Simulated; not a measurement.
# AlH3O: the cost of one run

All numbers below are computed with an electronic-structure code (RKS r2SCANh-D4/def2-SVP).

1 further run of the same task is left out (it didn't finish).

## Step 1: The system as given

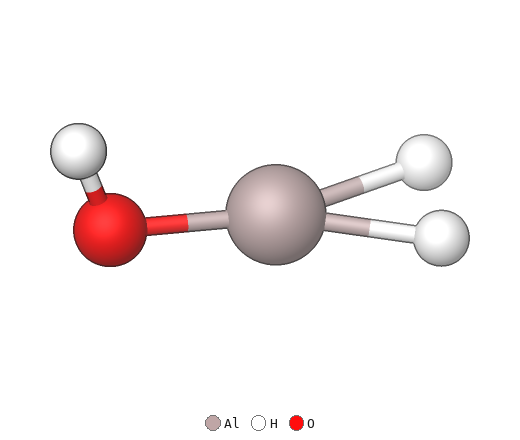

The starting structure, seen from a chosen angle (aluminium light grey, hydrogen white, oxygen red).

As a file:

```xyz
5

Al    0.0000    0.0000    0.0000
H     1.2076    0.0000    1.2804
H     1.7126    0.0000    0.4057
O    -1.5415    0.0000   -0.8900
H    -2.0512   -0.8467   -0.6815
```

## Step 2: A restrained relaxation towards end A

Springs on the bonds that form and break draw the guess towards this end; the thresholds are loose.

File input.yaml:

```yaml
crystal:
  periodic: [false, false, false]
  atoms:
    - { symbol: Al, position_ang: [0.0, 0.0, 0.0] }
    - { symbol: H, position_ang: [1.2076, 0.0, 1.2804] }
    - { symbol: H, position_ang: [1.7126, 0.0, 0.4057] }
    - { symbol: O, position_ang: [-1.5415, 0.0, -0.89] }
    - { symbol: H, position_ang: [-2.0512, -0.8467, -0.6815] }
basis:
  gaussian: { orbitals: def2-SVP }
hamiltonian:
  xc: r2scanh
  dispersion: d4
relax:
  f_tol: 0.15
  max_steps: 25
  restrain:
    - { distance: [1, 2], at: 1.86, k: 30.0 }
    - { distance: [0, 1], at: 1.56, k: 30.0 }
    - { distance: [0, 2], at: 1.56, k: 30.0 }
```

The run is started by

```sh
dft run input.yaml --threads 1 --pin off --max-ram 2048MiB --backend cpu --events-out ev --progress --plain --runs-dir out
```

Q: Estimate wall time and peak memory on 1 thread of Intel Xeon at 2.60GHz (Ice Lake), shared host.

About 11 s, with a peak of 0.13 GiB.
